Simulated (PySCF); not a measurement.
# C$_{2}$HfO$_{4}$ (charge +2): what the fields show

Input

```
mol = gto.M(atom='''
Hf     0.00000     0.00000    -0.73374
O      1.21328    -0.00000     0.64481
O     -1.21328     0.00000     0.64481
C      0.78259    -0.00000     2.06058
C     -0.78259     0.00000     2.06058
O      1.50389    -0.00000     2.95738
O     -1.50389     0.00000     2.95738''',
    basis={'Hf': 'def2-SVP', 'O': 'def2-SVP', 'C': 'def2-SVP'},
    ecp={'Hf': 'def2-SVP'},
    charge=2, spin=0)
mf = dft.RKS(mol, xc='PBE0')
mf.grids.atom_grid = (75, 302)  # f atoms: at least (60, 302), unpruned
mf = mf.density_fit()  # Hf def2-universal-JKFIT, O def2-universal-JKFIT, C def2-universal-JKFIT
mf.conv_tol = 1e-09; mf.max_cycle = 55
mf.kernel(dm0)
```

Command:

```sh
OMP_NUM_THREADS=2 python run.py
```

Core potentials replace the inner electrons of Hf.

Method: PySCF 2.14.0, RKS PBE0, Hf def2-SVP with ECP60, O def2-SVP, C def2-SVP; non-relativistic Hamiltonian with scalar-relativistic core potentials where named; density fitting.

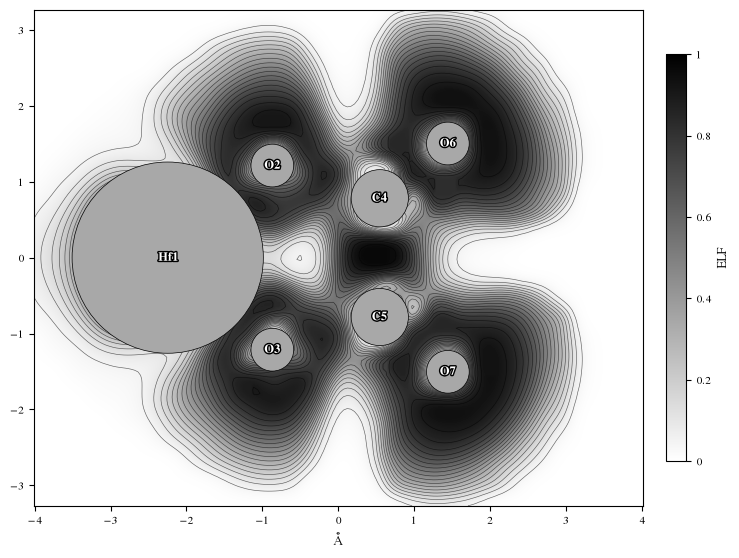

Figure 1. ELF on the molecular plane. Grey discs cover the atomic cores.

Describe what can be read from this map.

Answer.
- The section cuts through Hf, O and C sites.
- C–O (1.15 Å): the ELF peaks at about 0.85 between the atoms; a short, multiple covalent bond.
- C–C (1.57 Å): the ELF peaks at about 0.95 between the atoms, as expected for localised, covalent bonding.
- Hf–O (1.84 Å): the ELF peaks at about 0.80 in the valence shell of O, 0.6 Å from its nucleus, and drops to about 0.35 between the two atoms.
- C–Hf (2.90 Å): the ELF reaches about 0.60 near the midpoint.
- The ELF also peaks beside O7 and O6, away from the bonds: lone-pair regions.

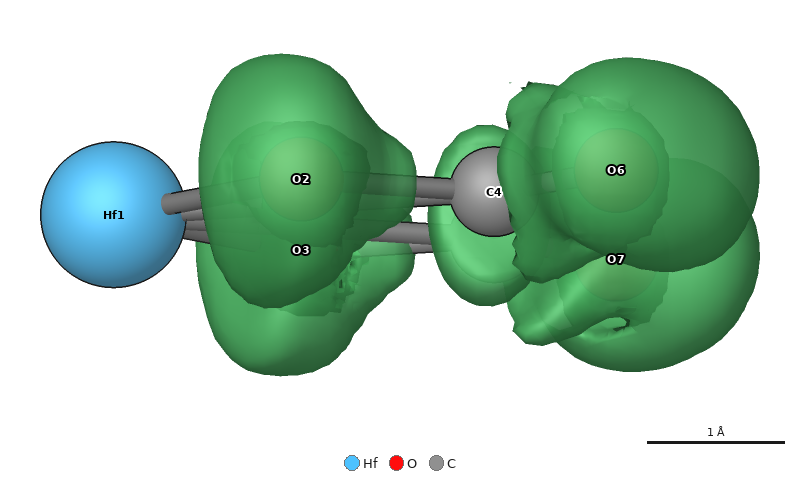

Figure 2. Isosurface of the electron localisation function at 0.75 (green), seen from one side. Only the valence region is drawn (cores and ρ < 0.01 e/Å³ removed).

Identify the bonds, lone pairs and shells in this picture.

Answer. The ELF exceeds this value in one region between bonded C–C atoms (shared pairs) and four regions on O in which the atom's valence shell and bonds are merged.

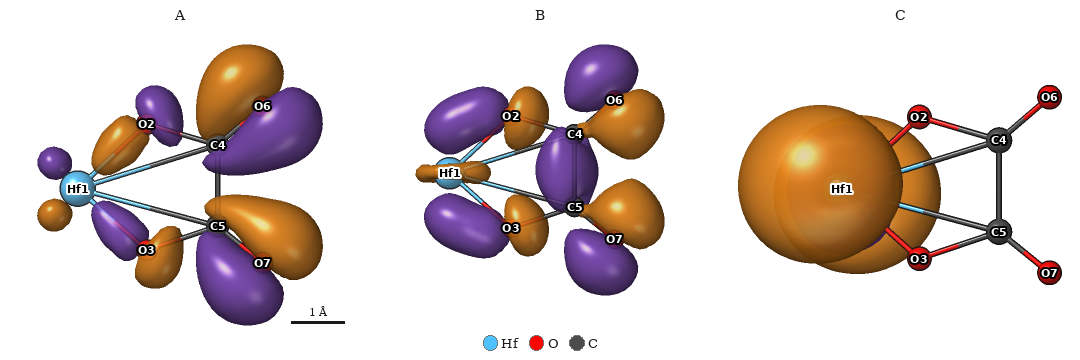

Figure 3. Three frontier orbitals at ±0.1 Å⁻³ᐟ² (orange and purple are the two phases), in no order.

Which picture is the HOMO−1, the HOMO and the LUMO?

Answer. A is the HOMO−1 (−20.10 eV). Its weight (Hirshfeld) is mainly on O7 (about 35 %), O6 (about 35 %), C4 (about 5 %) and C5 (about 5 %); it is symmetric in the molecular plane (an in-plane orbital: σ, lone-pair or in-plane π type); largely a combination of lone pairs on O7 and O6. B is the HOMO (−19.10 eV). Its weight (Hirshfeld) is mainly on O7 (about 30 %), O6 (about 30 %), C4 (about 10 %), C5 (about 10 %), Hf1 (about 10 %), O2 (about 10 %) and O3 (about 10 %); it is symmetric in the molecular plane (an in-plane orbital: σ, lone-pair or in-plane π type); largely a combination of lone pairs on O7, O6, O2 and O3. C is the LUMO (−15.21 eV). Its weight (Hirshfeld) is mainly on Hf1 (about 95 %).

What is the HOMO–LUMO gap?

Answer. 3.89 eV between the orbital energies.

The PySCF run behind this (7 atoms in its input) took 18 s of wall time on 2 threads of Arm Neoverse V2. The host was shared with other jobs.
